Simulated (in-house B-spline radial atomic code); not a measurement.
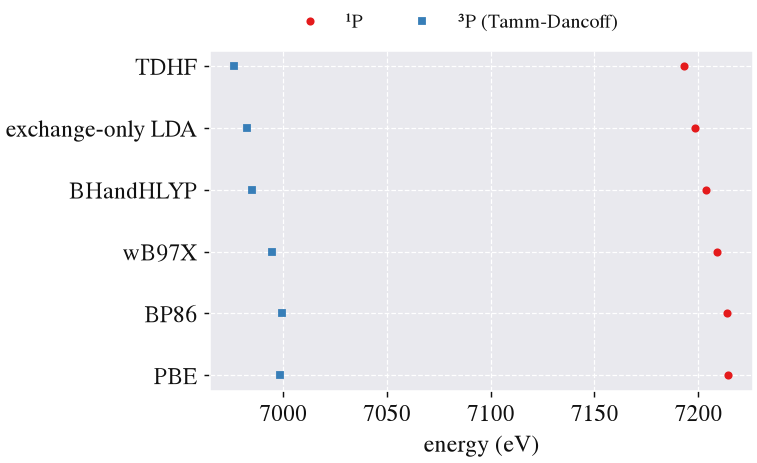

Bh¹⁰³⁺ (Z = 107), configuration [He] 2s2. All runs are linear response, scalar-relativistic (spin-free X2C), without spin-orbit coupling, computed with an in-house B-spline radial code. The plot shows the lowest ¹P (full response) and ³P (Tamm-Dancoff) excitations, 2s→2p, by BHandHLYP, BP86, PBE, TDHF, exchange-only LDA and wB97X.

How do the methods compare?

Answer. The ¹P energy runs from 7193 eV (TDHF) to 7214 eV (PBE), the ³P energy from 6977 eV (TDHF) to 7000 eV (BP86). The gap between the two (full singlet less Tamm-Dancoff triplet) is smallest for BP86 (214.0 eV) and largest for BHandHLYP (218.4 eV).

Time and hardware: 6 timed runs behind this needed 0.1 s of wall time each, on one thread of Intel Xeon 6975P-C (Granite Rapids). The hosts were shared with other jobs, which can slow a run.
